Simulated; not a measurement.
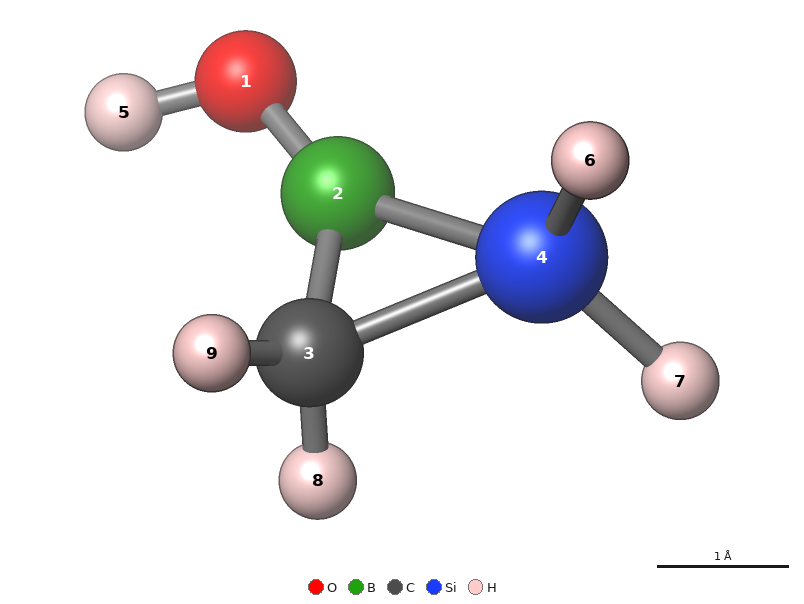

Orthographic view. Atoms fade into the background with distance from the viewer. Computed geometry: PBE0-D4/def2-TZVP optimisation. No frequency run is at hand to confirm it as a minimum.

Give the geometry as a Z-matrix, atoms in numerical order, with these reference atoms: 2 to 1; 3 to 2, 1; 4 to 3, 2, 1; 5 to 1, 2, 3; 6 to 4, 3, 2; 7 to 4, 6, 3; 8 to 3, 2, 1; 9 to 3, 8, 2.

```
O  
B    1   1.338
C    2   1.549   1   140.0
Si   3   1.924   2    67.1   1  -167.1
H    1   0.964   2   113.0   3    -7.5
H    4   1.484   3   118.2   2   108.5
H    4   1.483   6   112.2   3  -135.1
H    3   1.093   2   115.2   1    92.6
H    3   1.089   8   111.2   2   145.1
```

Timing: the PBE0-D4/def2-TZVP run behind this (9 atoms in its input) took 1.8 min (wall time) on 2 threads of AMD EPYC 7571. The host was shared with other jobs. The program was a development build.
